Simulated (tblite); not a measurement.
# Geometry relaxation, with input and output: C₂H₅O₃Si (part 1 of 4)

- system: C₂H₅O₃Si, multiplicity 2, SMILES [O]C(=O)CO[SiH3]
- method: GFN2-xTB geometry optimisation, gas phase (tblite 0.8.0)

It belongs to a series of runs on one base structure; here: H removed from O.

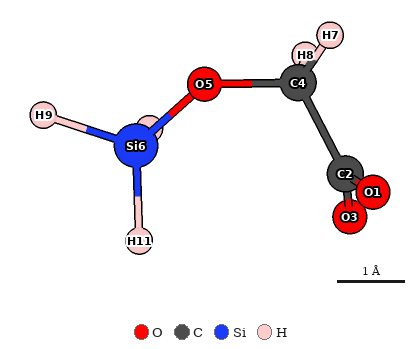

The structure as given in the input (ball-and-stick view, seen at a tilt; atoms are numbered from 1 in the order of the input).

### Summary

- outcome: converged
- total energy: −565.1388 eV
- hardware: 1 CPU thread, shared host
- wall time: 0.53 s
- peak memory: 0.18 GiB

### Input
```
{"job": {"kind": "relax", "xc": "GFN2-xTB", "basis": "xTB"}, "charge": 0, "multiplicity": 2}
O     -2.503300    -0.063600    -0.623100
C     -1.290700    -0.011400    -0.934900
O     -0.680200     0.723900    -1.756200
C     -0.373200    -1.027100    -0.203700
O      0.075700    -0.582400     1.109000
Si     1.052000     0.759300     1.185600
H     -0.940500    -1.954000    -0.033600
H      0.497000    -1.298700    -0.813600
H      1.712500     0.764700     2.528000
H      2.165500     0.666700     0.211800
H      0.290700     2.025300     1.089800
```

The first line tells a small driver script what to run in tblite; the rest is the geometry in Å.

Launch command:
```bash
OMP_NUM_THREADS=1 python <driver script> task.json out
```

### Output
```
step      E/eV     max force
  0    -564.12349    4.029
  1    -564.61958    2.157
  2    -564.78374    1.297
  3    -564.86178    1.023
  4    -564.88455    2.671
  5    -564.92312    0.401
  6    -564.93314    0.343
  7    -564.95999    0.483
  8    -564.97031    0.320
  9    -564.98285    0.300
 10    -564.99436    0.270
 11    -565.00336    0.259
 12    -565.00738    0.142
 13    -565.00906    0.146
 14    -565.01058    0.157
 15    -565.01295    0.168
 16    -565.01594    0.193
 17    -565.01863    0.153
 18    -565.02036    0.104
 19    -565.02156    0.096
 20    -565.02259    0.112
 21    -565.02375    0.123
 22    -565.02511    0.138
 23    -565.02671    0.112
 24    -565.02853    0.121
 25    -565.03030    0.143
 26    -565.03179    0.113
 27    -565.03288    0.087
 28    -565.03386    0.092
 29    -565.03539    0.115
 30    -565.03782    0.154
 31    -565.04066    0.143
 32    -565.04272    0.103
 33    -565.04405    0.093
 34    -565.04527    0.103
 35    -565.04639    0.278
 36    -565.04859    0.180
 37    -565.05101    0.128
 38    -565.05423    0.256
 39    -565.05561    0.189
 40    -565.05941    0.166
 41    -565.06345    0.116
 42    -565.06499    0.095
 43    -565.06593    0.151
 44    -565.06641    0.327
 45    -565.06888    0.147
 46    -565.07169    0.225
 47    -565.07643    0.305
 48    -565.08007    0.332
 49    -565.08538    0.278
 50    -565.08976    0.327
 51    -565.06713    2.103
 52    -565.09294    0.192
 53    -565.09390    0.186
 54    -565.09475    0.137
 55    -565.09789    0.126
 56    -565.09871    0.195
 57    -565.10022    0.185
 58    -565.10116    0.241
 59    -565.10225    0.114
 60    -565.10327    0.090
 61    -565.10389    0.101
 62    -565.10434    0.083
 63    -565.10515    0.074
 64    -565.10654    0.119
 65    -565.10861    0.138
 66    -565.11095    0.136
 67    -565.11288    0.243
 68    -565.11424    0.252
 69    -565.11618    0.121
 70    -565.11804    0.209
 71    -565.11919    0.168
 72    -565.11996    0.119
 73    -565.12073    0.105
 74    -565.12174    0.105
 75    -565.12274    0.147
 76    -565.12321    0.088
 77    -565.12360    0.072
 78    -565.12388    0.066
 79    -565.12474    0.143
 80    -565.12554    0.115
 81    -565.12741    0.106
 82    -565.12885    0.111
 83    -565.13030    0.084
 84    -565.13141    0.081
 85    -565.13230    0.071
 86    -565.13305    0.071
 87    -565.13363    0.060
 88    -565.13416    0.132
 89    -565.13459    0.088
 90    -565.13511    0.143
 91    -565.13584    0.099
 92    -565.13651    0.091
 93    -565.13695    0.077
 94    -565.13729    0.046
 95    -565.13748    0.037
 96    -565.13773    0.038
 97    -565.13802    0.066
 98    -565.13826    0.060
 99    -565.13838    0.051
100    -565.13841    0.038
101    -565.13843    0.033
102    -565.13847    0.030
103    -565.13855    0.036
104    -565.13867    0.044
105    -565.13877    0.043
106    -565.13883    0.025
107    -565.13885    0.008
```

### Trajectory as extended XYZ (Å, eV, eV/Å), 71 of the 108 frames kept, from step=0 to step=107
```
11
Properties=species:S:1:pos:R:3:forces:R:3 step=0 energy=-564.12349
O    -2.5033   -0.0636   -0.6231    2.8540  -0.3010  -0.3020
C    -1.2907   -0.0114   -0.9349   -2.2740   2.7230  -1.9100
O    -0.6802    0.7239   -1.7562   -0.8020  -1.8500   2.0770
C    -0.3732   -1.0271   -0.2037    1.3920  -1.2160   2.8430
O     0.0757   -0.5824    1.1090   -0.6040   0.1980  -2.7180
Si    1.0520    0.7593    1.1856    0.7230   0.4400   0.5780
H    -0.9405   -1.9540   -0.0336   -0.2050   0.3060   0.0540
H     0.4970   -1.2987   -0.8136   -0.1310   0.5150  -0.1130
H     1.7125    0.7647    2.5280   -0.5130  -0.3290  -0.4430
H     2.1655    0.6667    0.2118   -0.4390  -0.0390   0.0640
H     0.2907    2.0253    1.0898    0.0000  -0.4470  -0.1320
11
Properties=species:S:1:pos:R:3:forces:R:3 step=2 energy=-564.78374
O    -2.4654   -0.0783   -0.6164   -0.3000  -0.2810   0.3520
C    -1.3402    0.0515   -0.9788   -0.6510   0.2280  -0.0750
O    -0.6764    0.6942   -1.7231    0.8240   0.3340  -0.3250
C    -0.3254   -1.0667   -0.1237    0.3770  -0.9740  -0.4110
O     0.0612   -0.5695    1.0331    0.4660   1.0780   0.5510
Si    1.0725    0.7739    1.2013    0.0730   0.1420  -0.0910
H    -0.9508   -1.9478   -0.0295   -0.3210  -0.1050   0.2660
H     0.4923   -1.2812   -0.8179    0.0230   0.2620  -0.1820
H     1.6957    0.7518    2.5162   -0.2510  -0.3900   0.1010
H     2.1514    0.6652    0.2131   -0.1870  -0.0270  -0.0580
H     0.2905    2.0096    1.0847   -0.0530  -0.2670  -0.1280
11
Properties=species:S:1:pos:R:3:forces:R:3 step=3 energy=-564.86178
O    -2.4676   -0.0875   -0.6067   -0.4580  -0.1110   0.2330
C    -1.3614    0.0681   -0.9887    0.4670   0.5750  -0.7050
O    -0.6573    0.6963   -1.7247   -0.1300  -0.2710   0.4510
C    -0.3067   -1.0939   -0.1131    0.1450  -0.3370  -0.2960
O     0.0666   -0.5462    1.0261    0.2940   0.6510   0.4720
Si    1.0785    0.7800    1.2031    0.0350   0.1180  -0.2050
H    -0.9596   -1.9486   -0.0235   -0.2520  -0.2180   0.3300
H     0.4915   -1.2721   -0.8222    0.2280   0.0730  -0.2760
H     1.6871    0.7414    2.5154   -0.1670  -0.3690   0.2400
H     2.1447    0.6644    0.2122   -0.0600  -0.0050  -0.1220
H     0.2895    2.0008    1.0811   -0.1020  -0.1070  -0.1210
11
Properties=species:S:1:pos:R:3:forces:R:3 step=5 energy=-564.92312
O    -2.4704   -0.0987   -0.5936   -0.0480   0.1630  -0.1410
C    -1.3902    0.1032   -1.0166    0.1700   0.1410  -0.2060
O    -0.6364    0.6930   -1.7140   -0.3350  -0.0210   0.2200
C    -0.2760   -1.1340   -0.0958    0.0530   0.0430   0.0860
O     0.0773   -0.5037    1.0204   -0.1040  -0.2080  -0.0320
Si    1.0895    0.7933    1.1996    0.1010   0.0960  -0.0520
H    -0.9778   -1.9569   -0.0031    0.1410  -0.0100   0.3380
H     0.5003   -1.2594   -0.8384    0.1520  -0.1150  -0.0810
H     1.6700    0.7146    2.5232   -0.1200  -0.2910   0.2100
H     2.1353    0.6635    0.2055    0.1530   0.0380  -0.2320
H     0.2838    1.9878    1.0719   -0.1630   0.1640  -0.1100
11
Properties=species:S:1:pos:R:3:forces:R:3 step=6 energy=-564.93314
O    -2.4695   -0.0965   -0.5957   -0.2780   0.0980  -0.0430
C    -1.3930    0.1055   -1.0190    0.2550   0.1250  -0.1890
O    -0.6385    0.6943   -1.7120   -0.1940   0.0660   0.1000
C    -0.2733   -1.1359   -0.0935    0.0750  -0.0370  -0.0360
O     0.0764   -0.5043    1.0197   -0.0020  -0.0830   0.0480
Si    1.0917    0.7957    1.1985    0.0540   0.0480  -0.0330
H    -0.9768   -1.9576    0.0036    0.1580  -0.0010   0.3050
H     0.5033   -1.2604   -0.8408    0.0710  -0.1090  -0.0020
H     1.6670    0.7082    2.5271   -0.1380  -0.2730   0.1450
H     2.1372    0.6640    0.2014    0.1230   0.0430  -0.1950
H     0.2808    1.9896    1.0696   -0.1240   0.1220  -0.1010
11
Properties=species:S:1:pos:R:3:forces:R:3 step=8 energy=-564.97031
O    -2.4792   -0.0840   -0.6060   -0.2800  -0.0180  -0.0090
C    -1.4133    0.1274   -1.0382    0.0490   0.0330   0.0570
O    -0.6436    0.7114   -1.7033    0.0920   0.1990  -0.1500
C    -0.2477   -1.1591   -0.0819    0.0050   0.0060  -0.0800
O     0.0804   -0.4961    1.0181    0.2780   0.1270  -0.0040
Si    1.1059    0.8106    1.1920   -0.0840  -0.0960   0.0300
H    -0.9650   -1.9631    0.0572    0.2340  -0.0060   0.0870
H     0.5199   -1.2691   -0.8516   -0.1590  -0.1270   0.2470
H     1.6383    0.6556    2.5510   -0.1890  -0.1180  -0.2110
H     2.1486    0.6699    0.1712   -0.0670   0.0970   0.0690
H     0.2610    1.9990    1.0504    0.1210  -0.0960  -0.0350
11
Properties=species:S:1:pos:R:3:forces:R:3 step=9 energy=-564.98285
O    -2.4882   -0.0778   -0.6128    0.0330  -0.0110  -0.0970
C    -1.4203    0.1369   -1.0440   -0.1240   0.0520   0.0930
O    -0.6463    0.7233   -1.7025    0.0240   0.0900  -0.0540
C    -0.2386   -1.1656   -0.0787   -0.0890   0.1250   0.0630
O     0.0893   -0.4920    1.0164    0.2410   0.0710  -0.0750
Si    1.1093    0.8138    1.1901   -0.0500  -0.0570  -0.0230
H    -0.9519   -1.9654    0.0821    0.1660  -0.0610   0.0190
H     0.5226   -1.2775   -0.8486   -0.0980  -0.1240   0.1660
H     1.6211    0.6306    2.5548   -0.1630  -0.0590  -0.2450
H     2.1521    0.6754    0.1605   -0.1240   0.1180   0.1620
H     0.2564    2.0010    1.0415    0.1840  -0.1450  -0.0100
11
Properties=species:S:1:pos:R:3:forces:R:3 step=11 energy=-565.00336
O    -2.5029   -0.0682   -0.6297    0.2380  -0.0300  -0.0970
C    -1.4327    0.1569   -1.0506   -0.1540   0.0880   0.0010
O    -0.6535    0.7458   -1.7014   -0.0570  -0.0600   0.1100
C    -0.2313   -1.1662   -0.0702   -0.1450   0.1210   0.1010
O     0.1161   -0.4851    1.0103   -0.0010  -0.0880  -0.0210
Si    1.1128    0.8167    1.1846    0.0730   0.0780  -0.0940
H    -0.9205   -1.9736    0.1238   -0.0290  -0.1250  -0.0160
H     0.5220   -1.2999   -0.8347    0.0250  -0.0720  -0.0480
H     1.5841    0.5869    2.5470   -0.0440   0.0100  -0.0900
H     2.1513    0.6925    0.1531   -0.0480   0.1300   0.1480
H     0.2600    1.9970    1.0266    0.1430  -0.0520   0.0060
11
Properties=species:S:1:pos:R:3:forces:R:3 step=12 energy=-565.00738
O    -2.5044   -0.0678   -0.6343    0.1010  -0.0500  -0.0350
C    -1.4359    0.1626   -1.0515   -0.0600   0.0600  -0.0320
O    -0.6552    0.7502   -1.7003   -0.0120  -0.0270   0.0890
C    -0.2337   -1.1632   -0.0677   -0.0900   0.0160   0.0200
O     0.1232   -0.4851    1.0091   -0.0500  -0.0790   0.0310
Si    1.1143    0.8180    1.1818    0.0510   0.0480  -0.0610
H    -0.9136   -1.9779    0.1311   -0.0630  -0.0960  -0.0080
H     0.5208   -1.3066   -0.8309    0.0020  -0.0400  -0.0580
H     1.5752    0.5790    2.5414   -0.0030   0.0150  -0.0060
H     2.1495    0.6993    0.1561    0.0450   0.1200   0.0620
H     0.2652    1.9942    1.0241    0.0800   0.0330  -0.0030
11
Properties=species:S:1:pos:R:3:forces:R:3 step=14 energy=-565.01058
O    -2.5033   -0.0714   -0.6370   -0.0840  -0.0500   0.0130
C    -1.4383    0.1670   -1.0525    0.0400  -0.0080  -0.0200
O    -0.6547    0.7523   -1.6970    0.0470   0.0520   0.0250
C    -0.2398   -1.1616   -0.0669    0.0150  -0.1060  -0.0270
O     0.1249   -0.4884    1.0106   -0.0250  -0.0090   0.0120
Si    1.1159    0.8192    1.1782   -0.0390  -0.0530   0.0180
H    -0.9135   -1.9846    0.1322   -0.0420  -0.0170  -0.0040
H     0.5181   -1.3119   -0.8305   -0.0710  -0.0070  -0.0010
H     1.5715    0.5777    2.5372    0.0140   0.0110   0.0330
H     2.1516    0.7095    0.1615    0.1230   0.0930  -0.0320
H     0.2729    1.9949    1.0232    0.0200   0.0940  -0.0160
11
Properties=species:S:1:pos:R:3:forces:R:3 step=15 energy=-565.01295
O    -2.5033   -0.0756   -0.6393   -0.1320  -0.0280   0.0050
C    -1.4407    0.1707   -1.0543    0.0650  -0.0520   0.0080
O    -0.6530    0.7553   -1.6927    0.0490   0.0830   0.0020
C    -0.2437   -1.1642   -0.0662    0.0730  -0.1500  -0.0180
O     0.1249   -0.4916    1.0117    0.0040   0.0310  -0.0370
Si    1.1167    0.8192    1.1756   -0.0750  -0.0940   0.0510
H    -0.9154   -1.9908    0.1338   -0.0180   0.0360  -0.0050
H     0.5146   -1.3161   -0.8312   -0.1060   0.0050   0.0310
H     1.5687    0.5763    2.5357    0.0150   0.0120   0.0300
H     2.1574    0.7207    0.1643    0.1220   0.0690  -0.0480
H     0.2793    1.9987    1.0216    0.0040   0.0890  -0.0190
11
Properties=species:S:1:pos:R:3:forces:R:3 step=17 energy=-565.01863
O    -2.5076   -0.0867   -0.6499   -0.0750   0.0370  -0.0680
C    -1.4503    0.1832   -1.0613    0.0460  -0.0940   0.0560
O    -0.6482    0.7697   -1.6769   -0.0260   0.0590   0.0300
C    -0.2478   -1.1817   -0.0603    0.1020  -0.1100   0.0280
O     0.1274   -0.4970    1.0097    0.0420   0.0600  -0.1120
Si    1.1174    0.8169    1.1691   -0.0390  -0.0510   0.0410
H    -0.9191   -2.0077    0.1458   -0.0030   0.0800   0.0060
H     0.5007   -1.3303   -0.8329   -0.0760  -0.0110   0.0080
H     1.5561    0.5651    2.5338    0.0130   0.0260  -0.0020
H     2.1796    0.7581    0.1684    0.0110   0.0040   0.0220
H     0.2971    2.0130    1.0135    0.0050   0.0010  -0.0080
11
Properties=species:S:1:pos:R:3:forces:R:3 step=18 energy=-565.02036
O    -2.5105   -0.0891   -0.6555   -0.0300   0.0360  -0.0810
C    -1.4537    0.1868   -1.0635    0.0180  -0.0690   0.0500
O    -0.6476    0.7761   -1.6703   -0.0430   0.0250   0.0520
C    -0.2458   -1.1908   -0.0569    0.0570  -0.0380   0.0270
O     0.1299   -0.4967    1.0062    0.0360   0.0370  -0.0900
Si    1.1176    0.8158    1.1675    0.0090   0.0110   0.0140
H    -0.9197   -2.0118    0.1521   -0.0190   0.0490   0.0180
H     0.4951   -1.3357   -0.8336   -0.0210  -0.0350  -0.0420
H     1.5506    0.5596    2.5336    0.0150   0.0320  -0.0080
H     2.1870    0.7708    0.1695   -0.0330  -0.0150   0.0590
H     0.3027    2.0176    1.0099    0.0110  -0.0330   0.0000
11
Properties=species:S:1:pos:R:3:forces:R:3 step=20 energy=-565.02259
O    -2.5159   -0.0899   -0.6651   -0.0030  -0.0180  -0.0480
C    -1.4561    0.1870   -1.0633   -0.0220   0.0020   0.0080
O    -0.6489    0.7836   -1.6608   -0.0070  -0.0140   0.0680
C    -0.2406   -1.2019   -0.0530   -0.0340   0.0600  -0.0340
O     0.1345   -0.4937    0.9982    0.0220  -0.0060  -0.0070
Si    1.1185    0.8159    1.1670    0.0500   0.0680  -0.0090
H    -0.9218   -2.0131    0.1598   -0.0350  -0.0020   0.0360
H     0.4889   -1.3431   -0.8373    0.0380  -0.0630  -0.0850
H     1.5463    0.5561    2.5333    0.0190   0.0320   0.0080
H     2.1924    0.7817    0.1737   -0.0250  -0.0270   0.0550
H     0.3081    2.0200    1.0063   -0.0020  -0.0310   0.0080
11
Properties=species:S:1:pos:R:3:forces:R:3 step=21 energy=-565.02375
O    -2.5195   -0.0910   -0.6717   -0.0040  -0.0540  -0.0210
C    -1.4568    0.1854   -1.0618   -0.0350   0.0350  -0.0170
O    -0.6496    0.7874   -1.6540    0.0230  -0.0230   0.0690
C    -0.2392   -1.2060   -0.0526   -0.0620   0.0810  -0.0680
O     0.1375   -0.4926    0.9937    0.0230  -0.0170   0.0170
Si    1.1197    0.8170    1.1669    0.0400   0.0570  -0.0040
H    -0.9244   -2.0132    0.1634   -0.0220  -0.0010   0.0360
H     0.4857   -1.3488   -0.8415    0.0320  -0.0630  -0.0660
H     1.5457    0.5571    2.5330    0.0200   0.0270   0.0220
H     2.1948    0.7868    0.1783    0.0090  -0.0320   0.0240
H     0.3115    2.0206    1.0052   -0.0240  -0.0100   0.0080
11
Properties=species:S:1:pos:R:3:forces:R:3 step=23 energy=-565.02671
O    -2.5299   -0.0991   -0.6915    0.0050  -0.1020   0.0160
C    -1.4598    0.1819   -1.0576   -0.0420   0.0650  -0.0490
O    -0.6494    0.7978   -1.6311    0.0600  -0.0170   0.0600
C    -0.2419   -1.2114   -0.0571   -0.0600   0.0640  -0.0700
O     0.1469   -0.4934    0.9826    0.0430  -0.0100  -0.0100
Si    1.1235    0.8211    1.1663   -0.0110  -0.0200   0.0110
H    -0.9320   -2.0138    0.1736    0.0280   0.0520   0.0100
H     0.4757   -1.3695   -0.8548   -0.0380  -0.0240   0.0350
H     1.5460    0.5629    2.5330    0.0090   0.0090   0.0410
H     2.2056    0.8018    0.1927    0.0780  -0.0450  -0.0510
H     0.3207    2.0244    1.0028   -0.0730   0.0280   0.0060
11
Properties=species:S:1:pos:R:3:forces:R:3 step=24 energy=-565.02853
O    -2.5362   -0.1069   -0.7040    0.0220  -0.0980   0.0130
C    -1.4629    0.1809   -1.0557   -0.0260   0.0510  -0.0450
O    -0.6478    0.8041   -1.6150    0.0430   0.0000   0.0510
C    -0.2460   -1.2120   -0.0621   -0.0270   0.0290  -0.0250
O     0.1539   -0.4949    0.9755    0.0490   0.0030  -0.0430
Si    1.1260    0.8236    1.1660   -0.0270  -0.0530   0.0070
H    -0.9360   -2.0129    0.1805    0.0420   0.0800  -0.0120
H     0.4688   -1.3837   -0.8626   -0.0780   0.0120   0.0840
H     1.5466    0.5671    2.5342   -0.0040   0.0000   0.0320
H     2.2143    0.8098    0.2007    0.0880  -0.0480  -0.0670
H     0.3246    2.0274    1.0016   -0.0820   0.0240   0.0060
11
Properties=species:S:1:pos:R:3:forces:R:3 step=26 energy=-565.03179
O    -2.5448   -0.1242   -0.7237    0.0460  -0.0470  -0.0300
C    -1.4704    0.1825   -1.0553    0.0270  -0.0130   0.0000
O    -0.6433    0.8142   -1.5865   -0.0310   0.0550   0.0130
C    -0.2520   -1.2108   -0.0703    0.0280  -0.0180   0.0740
O     0.1686   -0.4954    0.9609    0.0280   0.0160  -0.0320
Si    1.1306    0.8272    1.1656    0.0050  -0.0320  -0.0270
H    -0.9403   -2.0058    0.1928    0.0030   0.0550  -0.0270
H     0.4556   -1.4053   -0.8721   -0.0750   0.0500   0.0680
H     1.5466    0.5725    2.5385   -0.0310  -0.0030  -0.0200
H     2.2309    0.8166    0.2093    0.0430  -0.0340  -0.0320
H     0.3239    2.0311    0.9999   -0.0440  -0.0300   0.0120
11
Properties=species:S:1:pos:R:3:forces:R:3 step=28 energy=-565.03386
O    -2.5478   -0.1373   -0.7370    0.0590  -0.0200  -0.0560
C    -1.4748    0.1855   -1.0570    0.0290  -0.0400   0.0340
O    -0.6421    0.8245   -1.5690   -0.0550   0.0740  -0.0070
C    -0.2515   -1.2126   -0.0693    0.0030   0.0090   0.0630
O     0.1804   -0.4923    0.9507   -0.0060  -0.0060   0.0620
Si    1.1352    0.8290    1.1633    0.0530   0.0360  -0.0450
H    -0.9422   -1.9986    0.2018   -0.0610  -0.0190   0.0040
H     0.4446   -1.4147   -0.8741    0.0060   0.0320  -0.0270
H     1.5420    0.5718    2.5401   -0.0300   0.0070  -0.0460
H     2.2425    0.8174    0.2107    0.0030  -0.0140   0.0060
H     0.3193    2.0300    0.9987   -0.0010  -0.0600   0.0130
11
Properties=species:S:1:pos:R:3:forces:R:3 step=29 energy=-565.03539
O    -2.5495   -0.1489   -0.7504    0.0690  -0.0170  -0.0610
C    -1.4762    0.1858   -1.0568    0.0170  -0.0370   0.0390
O    -0.6433    0.8360   -1.5540   -0.0540   0.0660  -0.0050
C    -0.2517   -1.2145   -0.0670   -0.0240   0.0320   0.0280
O     0.1899   -0.4907    0.9441   -0.0230  -0.0260   0.1100
Si    1.1400    0.8309    1.1600    0.0640   0.0620  -0.0440
H    -0.9460   -1.9938    0.2089   -0.0850  -0.0470   0.0280
H     0.4345   -1.4225   -0.8765    0.0490   0.0230  -0.0690
H     1.5376    0.5724    2.5394   -0.0200   0.0100  -0.0460
H     2.2531    0.8198    0.2133   -0.0110  -0.0030   0.0140
H     0.3170    2.0281    0.9981    0.0170  -0.0620   0.0060
11
Properties=species:S:1:pos:R:3:forces:R:3 step=31 energy=-565.04066
O    -2.5497   -0.1957   -0.8027    0.1000  -0.0230  -0.0550
C    -1.4717    0.1774   -1.0497   -0.0320  -0.0100   0.0250
O    -0.6525    0.8798   -1.4998   -0.0240   0.0040   0.0370
C    -0.2602   -1.2122   -0.0625   -0.0660   0.0660  -0.0530
O     0.2204   -0.4917    0.9301   -0.0420  -0.0580   0.1240
Si    1.1586    0.8379    1.1461    0.0200   0.0390  -0.0170
H    -0.9680   -1.9747    0.2269   -0.0810  -0.0370   0.0770
H     0.3976   -1.4465   -0.8877    0.0990   0.0380  -0.0860
H     1.5283    0.5865    2.5333    0.0210  -0.0070  -0.0110
H     2.2932    0.8241    0.2251   -0.0480   0.0250   0.0020
H     0.3095    2.0180    0.9998    0.0540  -0.0380  -0.0420
```

Hardware: one thread of Arm Neoverse V1. The machine was shared with other jobs.
